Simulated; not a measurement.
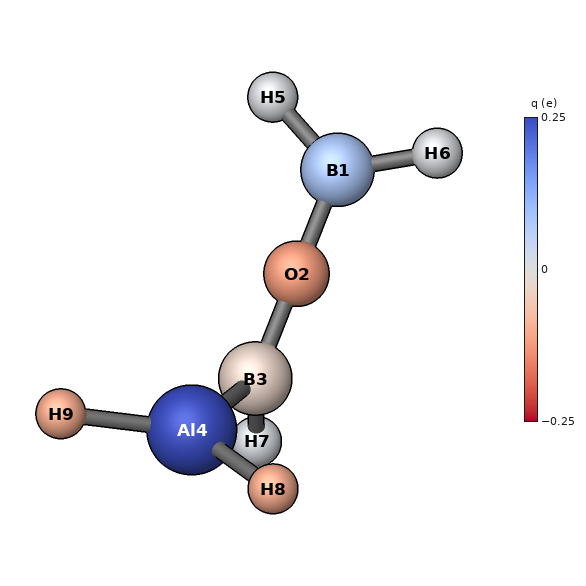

Atoms are coloured by their Mulliken charges. Computed geometry: PBE0-D4/def2-TZVP optimisation. No frequency run is at hand to confirm it as a minimum. Level of theory: RKS PBE0-D4/def2-TZVP.

> Which atom carries the highest charge (most positive or least negative)?

Al4 (0.25 e).

> And the lowest?

O2 (−0.12 e).

Give the Mulliken charges atom by atom.

| atom | value (e) |
| --- | --- |
| B1 | 0.07 |
| O2 | −0.12 |
| B3 | −0.03 |
| Al4 | 0.25 |
| H5 | 0.01 |
| H6 | 0.01 |
| H7 | 0.01 |
| H8 | −0.10 |
| H9 | −0.10 |

Mulliken values depend strongly on the basis set and can even reverse the polarity of a bond.

Timing: the PBE0-D4/def2-TZVP run behind this (9 atoms in its input) needed 25 s of wall time on 2 threads of Intel Xeon Platinum 8259CL. The host was shared, and the program was a development build.
